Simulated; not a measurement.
SiNH3BrCl3: geometry relaxation

System: SiNH3BrCl3.
Method: RKS B3LYP-D4/def2-SVP.

The input holds or restrains some coordinates. It belongs to a series of runs on one base structure; here: pulled along the bonds that form and break, towards end A. Figures and captions count atoms from 1; the log counts them from 0 in places.

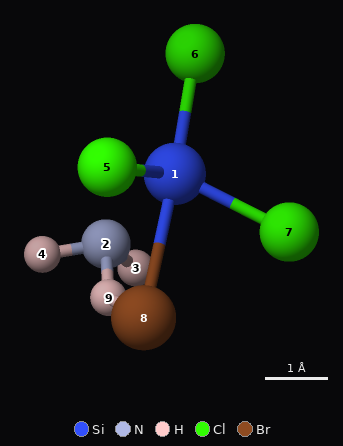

**Figure 1.** The structure as given in the input (ball-and-stick view, seen at a tilt; atoms are numbered from 1 in the order of the input).

**The input**
```yaml
crystal:
  periodic: [false, false, false]
  atoms:
    - { symbol: Si, position_ang: [0.0, 0.0, 0.0] }
    - { symbol: "N", position_ang: [0.0, 0.0, 2.17] }
    - { symbol: H, position_ang: [-0.877, -0.2713, 2.7] }
    - { symbol: H, position_ang: [0.877, 0.2713, 2.7] }
    - { symbol: Cl, position_ang: [2.0086, 0.0, -0.7093] }
    - { symbol: Cl, position_ang: [-1.0032, 1.7381, -0.7093] }
    - { symbol: Cl, position_ang: [-1.0032, -1.7381, -0.7093] }
    - { symbol: Br, position_ang: [1.3622, -2.0686, 0.823] }
    - { symbol: H, position_ang: [0.6836, -1.0381, 2.0054] }
basis:
  gaussian: { orbitals: def2-SVP }
hamiltonian:
  xc: b3lyp
  dispersion: d4
relax:
  f_tol: 0.15
  max_steps: 25
  restrain:
    - { distance: [0, 7], at: 3.51, k: 30.0 }
    - { distance: [8, 1], at: 2.26, k: 30.0 }
    - { distance: [0, 1], at: 1.82, k: 30.0 }
    - { distance: [8, 7], at: 1.55, k: 30.0 }
```

Hardware: 4 threads of Arm Neoverse V2, 24 GiB of memory available, shared host.

Run as:
```bash
dft run input.yaml --threads 4 --pin off --max-ram 5120MiB --backend cpu --events-out ev --progress --plain --runs-dir out
```

**The program's output**
```
The last accepted step is kept in [file] (removed where the run ends without a failure and the disk answers)
Engine: dft, aarch64-unknown-linux-gnu
Functional definition: B3LYP
  parameter a0 = 0.2
  parameter ax = 0.72
  parameter ac = 0.81
  exchange = (1 - a0 - ax)*slater_x + ax*b88_x + a0*exact_x
  correlation = (1 - ac)*vwn_rpa_c + ac*lyp_c
1346 factors; integrals over basis functions are off by at most 3.0e-4 eV
mean field evaluation 1: about -117004.9175 eV, gradient 4.9e1 eV
mean field evaluation 2: about -116994.5498 eV, gradient 8.0e1 eV
mean field evaluation 4: about -117010.2137 eV, gradient 4.9e0 eV
mean field evaluation 8: about -117010.2848 eV, gradient 4.5e-2 eV
mean field evaluation 16: about -117010.2848 eV, gradient 3.4e-5 eV
mean field -117010.28479220 eV, -4300.0486536936 hartree, gradient 3.4e-5 eV, S^2 0.000000; 0 other end points of the search recorded, 0 dependent functions left out
the calculation of the forces begins
reference -117010.28506280 eV, -4300.0486636380 hartree; 55, 55 occupied and 78, 78 virtual orbitals, 1346 factors
relax step   1: F+E_penalty+E_count = -117010.94365394 eV  Δ(F+E_penalty+E_count) = +0.000e0 eV  max|allowed force component| = 3.806e0 eV/Å  E_restraint = 29.55295739 eV  max|allowed force component, restraints' pulls added| = 2.752e1 eV/Å  Δτ_max = 0.0000 Å  (29 SCF iters, accepted)
  distance Si 0 - Br 7 = 2.6100 Å
  distance H 8 - N 1 = 1.2538 Å
  distance Si 0 - N 1 = 2.1700 Å
  distance H 8 - Br 7 = 1.7089 Å
these checks for a lower state are left out or cut short: starts, cluster_reference, orbital_swaps, neighbouring_geometries, increment
1346 factors; integrals over basis functions are off by at most 3.8e-4 eV
mean field -117010.97088249 eV, -4300.0738670467 hartree, gradient 1.3e-5 eV, S^2 0.000000; 0 other end points of the search recorded, 0 dependent functions left out
[... from here on the field's lines of each further geometry are left out, up to the last ...]
relax step   2: F+E_penalty+E_count = -117011.62479304 eV  Δ(F+E_penalty+E_count) = -6.811e-1 eV  max|allowed force component| = 2.741e0 eV/Å  E_restraint = 15.12930024 eV  max|allowed force component, restraints' pulls added| = 2.120e1 eV/Å  Δτ_max = 0.1949 Å  (36 SCF iters, accepted)
relax step   3: F+E_penalty+E_count = -117012.22897525 eV  Δ(F+E_penalty+E_count) = -6.042e-1 eV  max|allowed force component| = 3.307e0 eV/Å  E_restraint = 4.68226226 eV  max|allowed force component, restraints' pulls added| = 1.135e1 eV/Å  Δτ_max = 0.1948 Å  (35 SCF iters, accepted)
relax step   4: F+E_penalty+E_count = -117013.27944439 eV  Δ(F+E_penalty+E_count) = -1.050e0 eV  max|allowed force component| = 2.650e0 eV/Å  E_restraint = 0.49146456 eV  max|allowed force component, restraints' pulls added| = 4.488e0 eV/Å  Δτ_max = 0.1949 Å  (30 SCF iters, accepted)
relax step   5: F+E_penalty+E_count = -117014.37001467 eV  Δ(F+E_penalty+E_count) = -1.091e0 eV  max|allowed force component| = 1.136e0 eV/Å  E_restraint = 0.05778930 eV  max|allowed force component, restraints' pulls added| = 9.072e-1 eV/Å  Δτ_max = 0.1947 Å  (29 SCF iters, accepted)
relax step   6: F+E_penalty+E_count = -117014.58314995 eV  Δ(F+E_penalty+E_count) = -2.131e-1 eV  max|allowed force component| = 1.380e0 eV/Å  E_restraint = 0.05926218 eV  max|allowed force component, restraints' pulls added| = 5.464e-1 eV/Å  Δτ_max = 0.2000 Å  (29 SCF iters, accepted)
relax step   7: F+E_penalty+E_count = -117014.68662467 eV  Δ(F+E_penalty+E_count) = -1.035e-1 eV  max|allowed force component| = 1.589e0 eV/Å  E_restraint = 0.08689408 eV  max|allowed force component, restraints' pulls added| = 4.041e-1 eV/Å  Δτ_max = 0.1366 Å  (29 SCF iters, accepted)
relax step   8: F+E_penalty+E_count = -117014.72529409 eV  Δ(F+E_penalty+E_count) = -3.867e-2 eV  max|allowed force component| = 1.482e0 eV/Å  E_restraint = 0.06573709 eV  max|allowed force component, restraints' pulls added| = 3.464e-1 eV/Å  Δτ_max = 0.1550 Å  (28 SCF iters, accepted)
the calculation of the forces begins
reference -117014.08805812 eV, -4300.1884211384 hartree; 55, 55 occupied and 78, 78 virtual orbitals, 1348 factors
relax step   9: F+E_penalty+E_count = -117014.73807821 eV  Δ(F+E_penalty+E_count) = -1.278e-2 eV  max|allowed force component| = 1.156e0 eV/Å  E_restraint = 0.06964865 eV  max|allowed force component, restraints' pulls added| = 9.247e-2 eV/Å  Δτ_max = 0.0547 Å  (27 SCF iters, accepted)
```

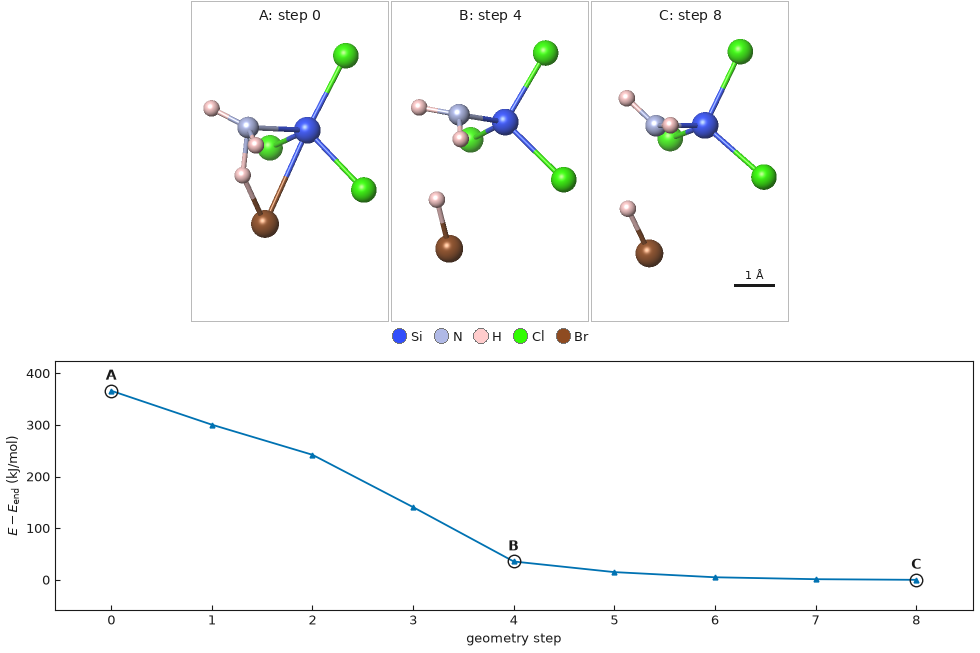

**Figure 2.** Frames of the restrained relaxation (ball-and-stick view, seen at an oblique angle) above the curves, on which the letters mark them (the first geometry is step 0 here and step 1 in the log).

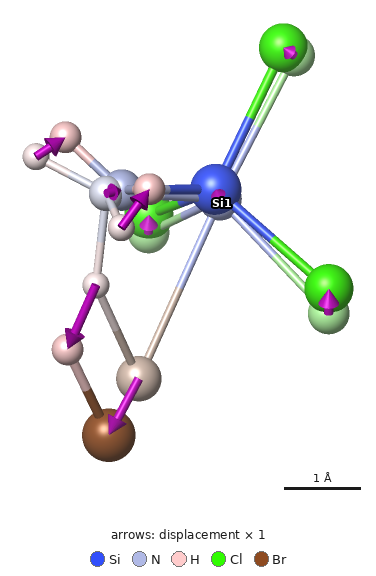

**Figure 3.** Start (faint) and end (solid) with the displacements as pink arrows, at true length (ball-and-stick view, seen at an oblique angle). The two geometries are laid on each other by the best rigid fit. H9 moves most after the best rigid fit: 0.95 Å. Largest moves by element: H 0.95 Å, Br 0.84 Å, Cl 0.38 Å, N 0.26 Å, Si 0.19 Å. Among the contacts that change: N2–H9 1.254 → 2.250 Å, Si1–Br8 2.610 → 3.533 Å, Si1–N2 2.170 → 1.778 Å, Br8–H9 1.709 → 1.502 Å. Bonds break: Si1–Br8 (2.61 → 3.53 Å). Among the angles that change: H3–N2–H4 120.0° → 109.9°, Cl5–Si1–Cl7 109.5° → 115.3°, Si1–N2–H4 120.0° → 114.8°. After 8 geometry steps the energy has fallen by 366.1 kJ/mol. Largest force component: 3.8 eV/Å at the start, 1.2 eV/Å at the end. (Atoms are counted from 1 in the order of the input.)

```
  distance Si 0 - Br 7 = 3.5328 Å
  distance H 8 - N 1 = 2.2504 Å
  distance Si 0 - N 1 = 1.7781 Å
  distance H 8 - Br 7 = 1.5023 Å
1348 factors; integrals over basis functions are off by at most 5.6e-4 eV
mean field -117014.08778034 eV, -4300.1884109301 hartree, gradient 8.8e-5 eV, S^2 0.000000; 1 other end points of the search recorded, 0 dependent functions left out
the calculation of the forces begins
reference -117014.08805812 eV, -4300.1884211384 hartree; 55, 55 occupied and 78, 78 virtual orbitals, 1348 factors
Total energy: -117014.73835599 eV, -4300.2123191442 hartree
Atom 0 at    -0.050443     0.118196     0.141960 Å, force    -0.345563     0.458864     1.054513 eV/Å
Atom 1 at    -0.017839     0.064428     1.918965 Å, force     0.147931    -0.154016    -1.143591 eV/Å
Atom 2 at    -0.927241     0.072202     2.379303 Å, force    -0.002003    -0.011232    -0.040208 eV/Å
Atom 3 at     0.598254     0.749894     2.355689 Å, force    -0.015258    -0.020571    -0.019988 eV/Å
Atom 4 at     1.858645     0.319024    -0.561582 Å, force    -0.002034     0.002815    -0.006255 eV/Å
Atom 5 at    -1.094121     1.778561    -0.530511 Å, force     0.000188     0.025123     0.012055 eV/Å
Atom 6 at    -1.079747    -1.498573    -0.573475 Å, force     0.006431     0.003677    -0.017709 eV/Å
Atom 7 at     1.730692    -2.789125     1.066972 Å, force    -0.333708     0.278122     1.156281 eV/Å
Atom 8 at     1.029800    -1.921307     2.073180 Å, force     0.544016    -0.582781    -0.995096 eV/Å
Dipole moment:    -0.182952     0.329237     0.498690 e Å
```

**Trajectory as extended XYZ (Å, eV, eV/Å), 9 frames, from step=1 to step=9**
```
9
Properties=species:S:1:pos:R:3:forces:R:3 step=1 energy=-117010.94365
Si    0.0000    0.0000    0.0000    1.0617  -1.3474   0.7790
N     0.0000    0.0000    2.1700    0.9241  -1.2211  -1.0542
H    -0.8770   -0.2713    2.7000    1.4115   0.8480  -0.4617
H     0.8770    0.2713    2.7000   -1.7833   0.9775  -0.3090
Cl    2.0086    0.0000   -0.7093   -0.5406   3.5356  -1.7405
Cl   -1.0032    1.7381   -0.7093    0.6167  -1.1326   0.7594
Cl   -1.0032   -1.7381   -0.7093   -1.5750   1.7975  -0.6156
Br    1.3622   -2.0686    0.8230    1.4169  -3.8060   2.7382
H     0.6836   -1.0381    2.0054   -1.5320   0.3485  -0.0955
9
Properties=species:S:1:pos:R:3:forces:R:3 step=2 energy=-117011.62479
Si   -0.0604    0.0945    0.0255    1.4494  -2.0795   1.4482
N    -0.0567    0.1045    2.1209    1.2099  -0.7341  -0.9848
H    -0.8699   -0.2612    2.6934    1.1640   0.7867  -0.9317
H     0.8525    0.2808    2.6887   -2.2121   0.3820  -1.2275
Cl    1.9934    0.0308   -0.7196   -1.6611   2.2218  -0.3633
Cl   -1.0057    1.7416   -0.7072   -0.0323  -0.0286   0.2392
Cl   -1.0141   -1.7143   -0.7114   -0.5012   2.1527   0.1760
Br    1.4520   -2.2174    0.9113    0.7330  -2.0137   2.7410
H     0.7570   -1.1661    1.9689   -0.1496  -0.6874  -1.0970
9
Properties=species:S:1:pos:R:3:forces:R:3 step=3 energy=-117012.22898
Si   -0.1189    0.1861    0.0713    2.1052  -3.3065   2.1122
N    -0.1257    0.2442    2.0568    1.3469  -0.7935   0.0955
H    -0.8577   -0.2523    2.6735    1.1877   0.9613  -1.6639
H     0.8196    0.2787    2.6601   -2.6098   0.2914  -2.1057
Cl    1.9624    0.0462   -0.7102   -2.0056   1.6059   0.2942
Cl   -1.0119    1.7505   -0.7089   -0.7862   1.2683  -0.4472
Cl   -1.0092   -1.6843   -0.7004   -0.0882   2.1989   0.5303
Br    1.5313   -2.3452    0.9851    0.2751  -1.0148   2.4303
H     0.8581   -1.3306    1.9433    0.5750  -1.2110  -1.2457
9
Properties=species:S:1:pos:R:3:forces:R:3 step=4 energy=-117013.27944
Si   -0.1463    0.2301    0.1429    1.7778  -2.6498   0.9629
N    -0.1686    0.3477    1.9995    1.2489  -1.4050   0.6825
H    -0.8302   -0.2273    2.6144    0.6214   0.9866  -1.6359
H     0.7561    0.2870    2.5907   -1.8877   0.5801  -1.9608
Cl    1.9051    0.0830   -0.6879   -1.8386   1.0876   0.7096
Cl   -1.0345    1.7851   -0.7201   -0.5647   0.8460  -0.2537
Cl   -1.0087   -1.6246   -0.6775    0.0747   1.8974   0.7757
Br    1.6227   -2.4986    1.0632   -0.0200  -0.2923   1.6298
H     0.9525   -1.4892    1.9452    0.5883  -1.0506  -0.9100
9
Properties=species:S:1:pos:R:3:forces:R:3 step=5 energy=-117014.37001
Si   -0.1054    0.1852    0.1525    0.3289  -0.4190   0.3123
N    -0.1515    0.3265    1.9320    0.6000  -0.9399  -0.1797
H    -0.8409   -0.1909    2.5085    0.1982   0.4302  -0.7707
H     0.7268    0.3521    2.4882   -0.5782   0.3106  -0.7689
Cl    1.8566    0.2216   -0.6348   -0.9072   0.2376   0.5596
Cl   -1.0541    1.7867   -0.6910   -0.1749   0.1876   0.0276
Cl   -1.0803   -1.5264   -0.6151    0.2505   0.8406   0.5150
Br    1.6960   -2.6534    1.1556   -0.3218   0.3794   1.1363
H     1.0008   -1.6081    1.9746    0.6045  -1.0271  -0.8315
9
Properties=species:S:1:pos:R:3:forces:R:3 step=6 energy=-117014.58315
Si   -0.0647    0.1470    0.1018   -0.3181   0.6866   1.3797
N    -0.0851    0.2767    1.8792    0.3955  -0.6721  -1.2784
H    -0.8036   -0.1626    2.4461   -0.1293   0.1049  -0.0843
H     0.7473    0.5107    2.4190   -0.1286   0.0707  -0.2263
Cl    1.8749    0.3448   -0.5692   -0.3019  -0.0524   0.0566
Cl   -1.1177    1.7705   -0.6199    0.0076  -0.0358  -0.1434
Cl   -1.0848   -1.5222   -0.5683    0.1943   0.2855   0.1058
Br    1.7044   -2.7088    1.1787   -0.4871   0.3922   1.0477
H     0.8772   -1.7627    2.0032    0.7676  -0.7795  -0.8574
9
Properties=species:S:1:pos:R:3:forces:R:3 step=7 energy=-117014.68663
Si   -0.0748    0.1572    0.1144   -0.3079   0.2144   1.3178
N    -0.0681    0.1566    1.8834    0.2653  -0.4744  -1.5889
H    -0.8687   -0.0975    2.4434   -0.2530   0.0626   0.0393
H     0.6704    0.6130    2.3961    0.1455   0.2506   0.1410
Cl    1.8633    0.2941   -0.5457   -0.1441   0.0976  -0.0304
Cl   -1.0763    1.7937   -0.6352   -0.0462   0.1213  -0.0589
Cl   -1.1239   -1.4860   -0.5482    0.1056   0.1575   0.0136
Br    1.7415   -2.7093    1.1064   -0.3798   0.1965   1.1398
H     0.9846   -1.8286    2.0559    0.6146  -0.6262  -0.9733
9
Properties=species:S:1:pos:R:3:forces:R:3 step=8 energy=-117014.72529
Si   -0.0583    0.1207    0.1369   -0.2595   0.4413   1.1986
N    -0.0243    0.0887    1.9179    0.1334  -0.4365  -1.4816
H    -0.9203    0.0409    2.3964    0.0052   0.0922   0.0396
H     0.6339    0.7135    2.3757   -0.0581   0.0837   0.0304
Cl    1.8534    0.3294   -0.5634   -0.0076  -0.0352   0.0121
Cl   -1.0910    1.7683   -0.5601   -0.0855   0.1387  -0.0088
Cl   -1.0937   -1.4932   -0.5879    0.0704   0.0201   0.0610
Br    1.7316   -2.7727    1.0815   -0.3473   0.2714   1.1232
H     1.0166   -1.9021    2.0734    0.5490  -0.5756  -0.9745
9
Properties=species:S:1:pos:R:3:forces:R:3 step=9 energy=-117014.73808
Si   -0.0504    0.1182    0.1420   -0.3456   0.4589   1.0545
N    -0.0178    0.0644    1.9190    0.1479  -0.1540  -1.1436
H    -0.9272    0.0722    2.3793   -0.0020  -0.0112  -0.0402
H     0.5983    0.7499    2.3557   -0.0153  -0.0206  -0.0200
Cl    1.8586    0.3190   -0.5616   -0.0020   0.0028  -0.0063
Cl   -1.0941    1.7786   -0.5305    0.0002   0.0251   0.0121
Cl   -1.0797   -1.4986   -0.5735    0.0064   0.0037  -0.0177
Br    1.7307   -2.7891    1.0670   -0.3337   0.2781   1.1563
H     1.0298   -1.9213    2.0732    0.5440  -0.5828  -0.9951
```

**Key numbers**

| quantity | value |
| --- | --- |
| outcome | converged under the restraints of the input |
| total energy | −117014.7384 eV |
| mean-field energy | −117014.0881 eV |
| largest force (length of the vector) at the end, held atoms and coordinates included | 1.275 eV/Å |
| wall time | 30 s (CPU time 1.9 min) |
| peak memory | 0.41 GiB |
